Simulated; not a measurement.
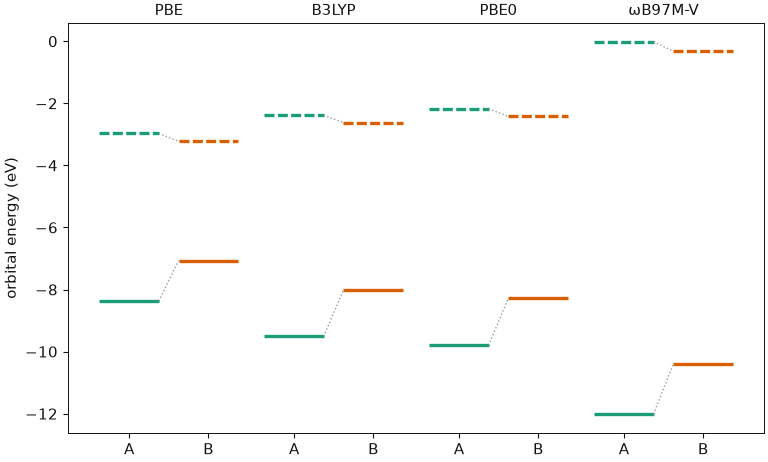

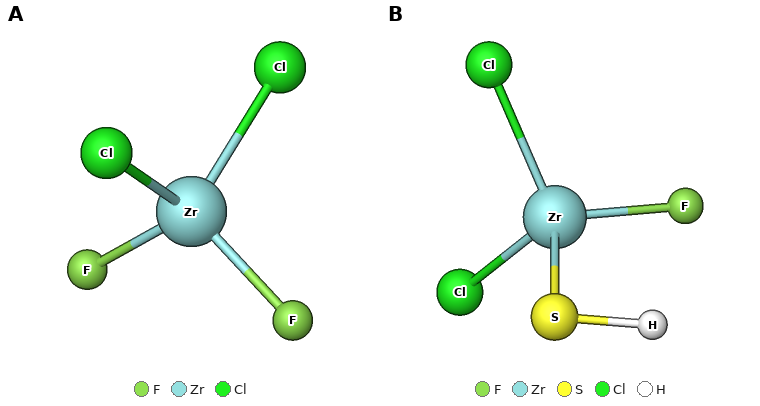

One change: A, ZrCl₂F₂ (SMILES [F][Zr]([F])([Cl])[Cl]), becomes B, ZrHSCl₂F (SMILES [F][Zr]([SH])([Cl])[Cl]). F on Zr is replaced by SH. HOMO (solid) and LUMO (dashed) computed in def2-TZVPP at PBE0-D4/def2-TZVP geometries, both minima by their frequencies, gas phase.

Question: What does the change do to HOMO and LUMO?

Answer: PBE: the HOMO rises by 1.31 eV, the LUMO falls by 0.25 eV, and the separation goes from 5.40 to 3.84 eV. B3LYP: the HOMO rises by 1.49 eV, the LUMO falls by 0.23 eV, and the separation goes from 7.12 to 5.40 eV. PBE0: the HOMO rises by 1.52 eV, the LUMO falls by 0.25 eV, and the separation goes from 7.62 to 5.86 eV. ωB97M-V: the HOMO rises by 1.62 eV, the LUMO falls by 0.30 eV, and the separation goes from 12.00 to 10.08 eV.

Question: Do the functionals agree on the effect?

Answer: They agree on the direction for both levels; the HOMO shift lies between 1.31 and 1.62 eV and the LUMO shift between −0.30 and −0.23 eV, while the separations themselves differ by up to 6.6 eV between functionals.

Caveats: core potentials past krypton.
